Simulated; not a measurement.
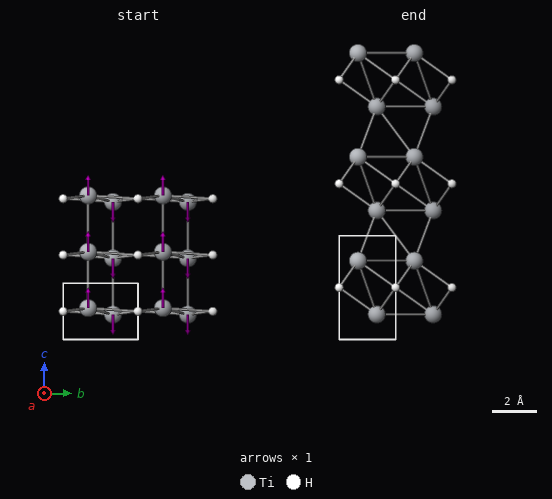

The structure of crystalline Ti2H (a generated structure, set up in P-3m1) (coarse preliminary run) before (left) and after (right) a relaxation, at one scale. The purple arrows give the displacements (the part carried along by the change of the cell is left out), at their true length.

The picture is a ball-and-stick view of the cell of the calculation, repeated 1 × 2 × 3 with one cell outlined, seen along the a axis.

Method: DFT PBE, scalar-relativistic, plane waves, PAW.

Input
```yaml
crystal:
  lattice:
    - [3.94591799, 0.0, 0.0]
    - [-1.97295899, 3.41726522, 0.0]
    - [0.0, 0.0, 2.57224484]
  atoms:
    - { symbol: Ti, position: [0.33333333, 0.66666667, 0.44247641] }
    - { symbol: Ti, position: [0.66666667, 0.33333333, 0.55752359] }
    - { symbol: H, position: [0.0, 0.0, 0.5] }
basis:
  ecutwfc: 420
kpoints:
  mp_grid: { grid: [6, 6, 6] }
hamiltonian:
  xc: pbe
scf:
  occupations: { method: gaussian, width: 0.1 }
  lower_state_search: "off"
output:
  forces: true
  stress: true
  eigenvalues: true
relax:
  adjacent_minimum: "off"
  f_tol: 0.04
  max_steps: 70
  cell: { stress_tol: 0.4 }
```

Command:
```bash
dft run input.yaml --threads 1 --pin off --max-ram 2560MiB --backend cpu --events-out ev --progress --plain --runs-dir out
```

What changed between the two?

Answer. Over 22 accepted moves (25 points after the start) the energy falls by 1347 meV per atom. The largest force component goes from 1.2 to 0.0031 eV/Å. The pressure goes from 20.13 to −0.11 GPa. At 3 points the geometry stayed and the basis and grid were re-selected for the new cell (energy shift of 104 meV per atom at most each time). The largest moves relative to the cell, 0.95 Å, are those of Ti1 and Ti2. Ti1 goes along −c. H stays in place. The drawn cell changes as follows: a = b 3.946 → 2.973 Å (−24.6 %), c 2.572 → 4.744 Å (+84.4 %); the volume changes by +4.7 %. Near-neighbour distances that change, for instance: Ti1–Ti1 2.572 → 4.744 Å, Ti1–Ti1 (another image) 3.946 → 2.973 Å, Ti1–Ti2 2.297 → 2.989 Å, Ti1–Ti2 (another image) 3.221 → 2.868 Å. Bond angles that change, for instance: Ti2–Ti1–H3 168.9° → 89.6°, Ti2–Ti1–Ti2 118.4° → 59.7°, Ti1–H3–Ti1 119.6° → 89.7°. The space group stays P-3m1 (No. 164). Cost: 83 s on 1 thread of AMD EPYC (Zen 3), with other jobs on the host, peak memory 0.34 GiB.

Limits of the set-up: the k-point mesh is coarse for a cell with partly filled bands.
